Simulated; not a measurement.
Single-point calculation, with input and output: InP

The run: single-point calculation of InP (F-43m, 2 atoms in the cell). Method and program: DFT, r2SCAN, plane waves, PAW, no spin polarisation.

The structure was built on a prototype by a generator. Some settings of this run were made unusual or wrong on purpose. The geometry comes from this level: r2SCAN.

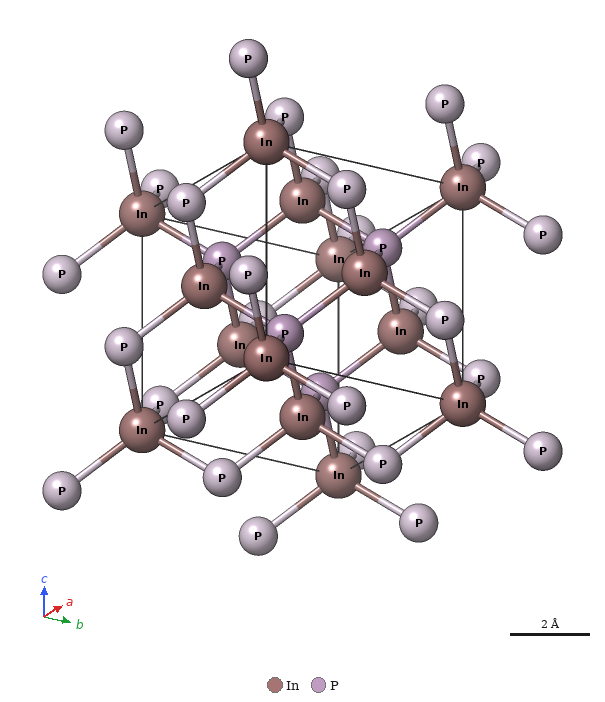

The input geometry (ball-and-stick view of the cell 4 times as large as that of the calculation, set on its symmetry axes, seen at an oblique angle; neighbours outside the cell are drawn fainter). An atom can appear more than once, as a periodic image. Near neighbours in the periodic cell (some may lie outside the picture): In has 4 P at 2.56 Å; P has 4 In at 2.56 Å.

What the run reported

| quantity | value |
| --- | --- |
| outcome | converged |
| space group (tolerance 0.01 Å) | F-43m (216) |
| electrons treated | 18 |
| free energy | −6371.6401 eV |
| Fermi energy | 6.557 eV |
| gap on the k-point mesh | 1.02 eV |
| hardware | 4 threads of Arm Neoverse V1, 24 GiB of memory available, shared host |
| wall time | 4.3 s (CPU time 14 s) |
| peak memory | 0.47 GiB |

Some settings of this run were drawn to be unusual or wrong. It converged; results that depend on the unusual settings are not reference values.

Input file
```yaml
crystal:
  lattice:
    - [0.0, 2.953787637, 2.953787637]
    - [2.953787637, 0.0, 2.953787637]
    - [2.953787637, 2.953787637, 0.0]
  atoms:
    - { symbol: In, position: [0.0, 0.0, 0.0] }
    - { symbol: P, position: [0.25, 0.25, 0.25] }
kpoints:
  mp_grid: { grid: [4, 4, 4] }
hamiltonian:
  xc: r2scan
scf:
  occupations: { method: fixed }
output:
  optics:
    e_range: [0.5, 6]
    de: 0.2
    sigma: 5
    scissors: 1.5
    scheme: gaussian
    bands: { spectra_wanted_up_to: 6 }
```

Run as:
```bash
dft run input.yaml --threads 4 --pin off --max-ram 3686MiB --backend cpu --events-out ev --progress --plain --runs-dir out
```

Log
```
Engine: dft, aarch64-unknown-linux-gnu
Pseudopotentials: kind: paw
Pseudopotential: In, paw, valence charge 13, recommended cutoff 500 eV (meta_gga), In.paw
Pseudopotential: P, paw, valence charge 5, recommended cutoff 500 eV (meta_gga), P.paw
Functional definition: r2SCAN
  parameter k0 = 0.174
  parameter k1 = 0.065
  parameter a1 = 4.9479
  exchange = r2scan_x(k0 = k0, k1 = k1, a1 = a1)
  correlation = r2scan_c
Crystal: 2 atoms, lattice volume = 51.543 Å³
Basis set: ecut = 500 eV, 1363 PW (Γ), exchange–correlation on 128×128×128 points (64 copies of the dense FFT grid, shifted against one another)
Bands: 13, of which v1, the nominal top of the filled ones, is band 9 counted from 1 (8 counted from 0)
Symmetry: 24 space group operations
Space group: F-43m (ITA 216), of the structure as read, at distance tolerance 3.7e-5 Å
k-points: 8 of 64 (time reversal used)
Non-local potential: In, projectors of the file, l = 0: 2, l = 1: 2, l = 2: 2, l = 3: 2
Non-local potential: P, projectors of the file, l = 0: 2, l = 1: 2, l = 2: 2
PAW form: soft (Blöchl's): semilocal exchange-correlation on the pseudo side does not see the compensation charge
PAW frozen core: In, regenerated for the run's functional (the file was generated under x = pbe(κ = 0.804, μ = 0.2195149727645171), c = pbe(β = 0.06672455060314922))
PAW frozen core: P, regenerated for the run's functional (the file was generated under x = pbe(κ = 0.804, μ = 0.2195149727645171), c = pbe(β = 0.06672455060314922))
PAW one-centre angular grid: In, 590 points (default); XC on 289 of its mesh's 2783 points in the sphere
PAW one-centre angular grid: P, 302 points (default); XC on 160 Gauss nodes
Initial density: superposition of atomic densities (neutral atoms: chi_scale 0, normalization atom), corrected by the library's trained network
Initial wavefunctions: pseudopotential atomic-orbital guess
Functional: x = r2scan, c = r2scan; τ floored in thin density (d = 2e-4 eV/Å³)
SCF iter   1: F=—  HF=-6371.629487 eV  |F-HF|=—  |Δ(HF+E_count)|=         —  Δρ=6.95e-3  dr2=1.43e-2  dr2_τ=1.10e-2  ethr=1.77e-3  ⟨swp⟩=5.1  Hψ=574  notcnv=0  defer=11
preconditioner: auto → none  [insulator: Δε(μ)=0.967 eV  Ē_g=15.410 eV  n_scr=14 (ndim 8)  ℏωp=21.9 eV  f_vac=0.023  ε∞_Penn≈3.0]
SCF iter   2: F=—  HF=-6371.639658 eV  |F-HF|=—  |Δ(HF+E_count)|=   1.02e-2  Δρ=2.11e-3  dr2=1.89e-3  dr2_τ=9.06e-5  ethr=7.94e-5  ⟨swp⟩=3.0  Hψ=275  notcnv=0  defer=12
SCF iter   3: F=—  HF=-6371.639951 eV  |F-HF|=—  |Δ(HF+E_count)|=   2.93e-4  Δρ=1.09e-3  dr2=3.36e-4  dr2_τ=9.34e-6  ethr=1.05e-5  ⟨swp⟩=2.9  Hψ=165  notcnv=0  defer=12
SCF iter   4: F=—  HF=-6371.640055 eV  |F-HF|=—  |Δ(HF+E_count)|=   1.04e-4  Δρ=1.28e-4  dr2=7.09e-6  dr2_τ=3.49e-7  ethr=1.87e-6  ⟨swp⟩=2.6  Hψ=161  notcnv=0  defer=12
SCF iter   5: F=—  HF=-6371.640054 eV  |F-HF|=—  |Δ(HF+E_count)|=   8.02e-7  Δρ=2.33e-5  dr2=1.80e-7  dr2_τ=1.45e-8  ethr=3.94e-8  ⟨swp⟩=2.8  Hψ=196  notcnv=0  defer=8
SCF iter   6: F=—  HF=-6371.640052 eV  |F-HF|=—  |Δ(HF+E_count)|=   1.67e-6  Δρ=5.03e-6  dr2=9.24e-9  dr2_τ=4.87e-10  ethr=1.00e-9  ⟨swp⟩=2.6  Hψ=172  notcnv=0  defer=5
SCF iter   7: F=—  HF=-6371.640052 eV  |F-HF|=—  |Δ(HF+E_count)|=   9.89e-9  Δρ=5.10e-7  dr2=7.64e-11  dr2_τ=6.99e-12  ethr=5.13e-11  ⟨swp⟩=2.8  Hψ=173  notcnv=0  defer=5
SCF iter   8: F=-6371.640052 eV  HF=-6371.640052 eV  |F-HF|=9.09e-13  |Δ(HF+E_count)|=  1.58e-10  Δρ=3.40e-8  dr2=4.23e-13  dr2_τ=3.18e-14  ethr=1.00e-12  ⟨swp⟩=6.1  Hψ=508  notcnv=0
SCF 1 converged in 8 iterations: F = -6371.640052 eV  dr2 = 4.23e-13
  greatest PAW one-centre occupation: 0.981 electrons in one spin orbital (limit 2), on the In atom at site 0 (counted from 0), in its partial waves of l = 2
NSCF: frozen V_eff on 8 k-points
Optics k sum: 0 of 8 k-points
Optics k sum: 1 of 8 k-points
Optics k sum: 2 of 8 k-points
Optics k sum: 3 of 8 k-points
Optics k sum: 4 of 8 k-points
Optics k sum: 5 of 8 k-points
Optics k sum: 6 of 8 k-points
Optics k sum: 7 of 8 k-points
Optics k sum: 8 of 8 k-points
Optics k sum: 0 of 8 k-points
Optics k sum: 1 of 8 k-points
Optics k sum: 2 of 8 k-points
Optics k sum: 3 of 8 k-points
Optics k sum: 4 of 8 k-points
Optics k sum: 5 of 8 k-points
Optics k sum: 6 of 8 k-points
Optics k sum: 7 of 8 k-points
Optics k sum: 8 of 8 k-points
NSCF: frozen V_eff on 1 k-points
output.optics: what the bands over the 35 summed would add to eps1, eps2 and the energy-loss function is held between a lower and an upper bound (4 Lanczos steps). eps1, eps2 and their loss function (loss_summed_bands) are given on every row as the summed bands alone make them. Along an axis, on a row where the two bounds hold the loss function to about 1 % of the greater of itself and 0.5 % of |1/eps|, its cell (loss_completed) is given, with the completed eps1 and eps2 that it is formed of (a cell that is left empty reads nan in the table and null in the record). The two bounds hold it so along every axis on all 28 rows up to 6.000 eV. The run works to bound the rows up to 6.000 eV and no higher ones: a peak of the loss function over that energy may be left empty with no warning. To have the run work for it, set output.optics.bands.spectra_wanted_up_to to a higher energy. perfect_screening_sum, loss_f_sum_n_eff and, beside carriers, perfect_screening_limit are those of loss_summed_bands: over the bounded function the two sums would run over rows that are not all bounded, and lack what the bands left out lay past the top of the energy grid. Bounded is said of the bands left out alone, which are those that the basis at basis.ecutwfc holds: it says nothing of that cutoff, of the k-point mesh, of what the sum inside its cells errs by (eps2_relative_error), of the factors of all_electron_strengths, nor of how far the SCF is converged. The bands left out are taken at the k-points, and what their mean over the points' cells stands off that by is in neither bound: the run's estimate of it, which the test of a row counts in, is 0.01 % of |eps| at the most among the values given; where the mean stood off by over 0.5 % the points' spread read 0.1 to 3 times that
SCF converged after 8 iterations
Free energy (F): -6371.640052 eV
Harris-Foulkes:  -6371.640052 eV  (|F-HF|=9.09e-13)
Internal energy: -6371.640052 eV  (E = F + TS)
E sigma→0 (E₀):  -6371.640052 eV
Fermi energy:    6.556538 eV
--- Per-component energies (eV) ---
  E_band       = -65.781278
  E_kinetic    = 313.036132
  E_local      = -1414.415326  (includes V_loc(G=0)·N_el)
  E_nonlocal   = 401.572779
  E_hartree    = 558.742450
  E_xc         = -258.765268
  E_vxc        = -170.891447  (∫ρ·V_xc dr)
  E_paw        = -4761.601298  (= ΣΔE_a)
  E_vpaw       = -322.758031  (= ΣTr[D̂ρ^β])
  E_aug_tail   = 0.000008  (compensation charges beyond the density's cutoff)
  E_vtau       = 10.189721  (kinetic-family band-sum trace: ∫τ·v_τ [+ j·A + Jᵃ·Aᵃ] dr)
  E_ewald      = -1211.084232
  E_core_change = 0.874704  (= ΣΔE_core)
  E_smearing   = -0.000000  (= −TS)
  E_closure    = 0.000000  (closes the sum)
  Σ components = -6371.640052   (vs F -6371.640052, Δ=0.00e0)
--- Band table (eV; the first three rows and the last of 8) ---
  k-point 0: bands = ["-8.1489", "-8.1489", "-8.1489", "-7.9947", "-7.9947", "-5.2786", "6.5565", "6.5565", "6.5565", "7.5717", "10.9591", "10.9591", "10.9591"]
  k-point 1: bands = ["-8.2099", "-8.1259", "-8.1259", "-7.9920", "-7.9920", "-4.5950", "3.1079", "5.9991", "5.9991", "8.6389", "11.6668", "11.6668", "12.2214"]
  k-point 2: bands = ["-8.2655", "-8.1099", "-8.1099", "-7.9816", "-7.9816", "-3.5540", "0.7883", "5.5798", "5.5798", "8.3342", "11.6745", "11.6745", "14.0273"]
  k-point 7: bands = ["-8.3005", "-8.0879", "-8.0535", "-8.0140", "-7.9796", "-2.8265", "0.9250", "3.5863", "3.6494", "11.1056", "11.2324", "12.5064", "13.1079"]
```
